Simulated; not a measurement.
# Bands of TiSi₂N₄ monolayer along high-symmetry lines in an electric field

TiSi₂N₄ monolayer, with a = 2.921 Å in the plane. Calculated with the PBE functional (a plane-wave cutoff of 420 eV and 18 × 18 × 1 k-points). The field stands at right angles to the layer. Each panel has its zero at its own valence-band top.

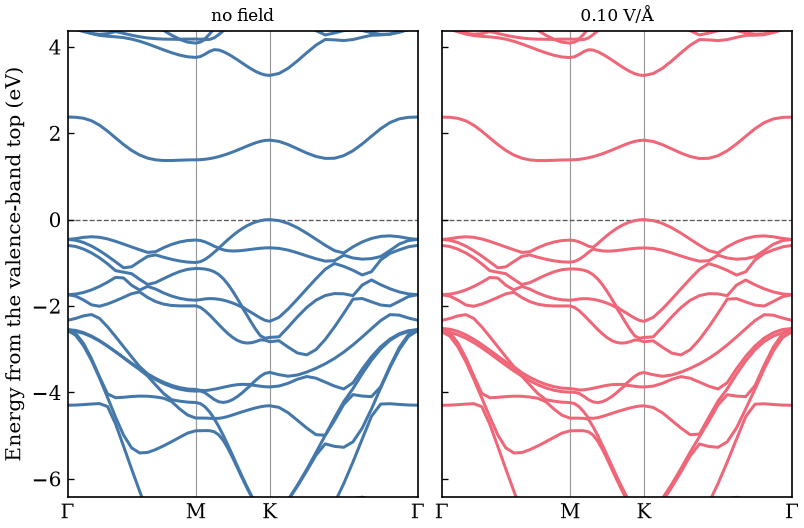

| field | gap on the path (eV) | smallest vertical gap (eV) | valence top | conduction bottom |
| --- | --- | --- | --- | --- |
| no field | 1.37 | 1.82 | K | between M and Γ (about 25 % of the way from M) |
| 0.10 V/Å | 1.37 | 1.82 | K | between M and Γ (about 25 % of the way from M) |

The gap on this path changes by less than 0.01 eV. Gaps from PBE tend to fall short of measured ones, often by a third or more.

Wall times of the underlying runs (PBE-D3(BJ), TiSi2N4, 7 atoms, k-mesh 18×18×1, cutoff 420 eV), all on 2 threads of Arm Neoverse V2, shared host:

| run | wall time |
| --- | --- |
| SCF, bands and DOS | 22 s |
| SCF and bands | 20 s |
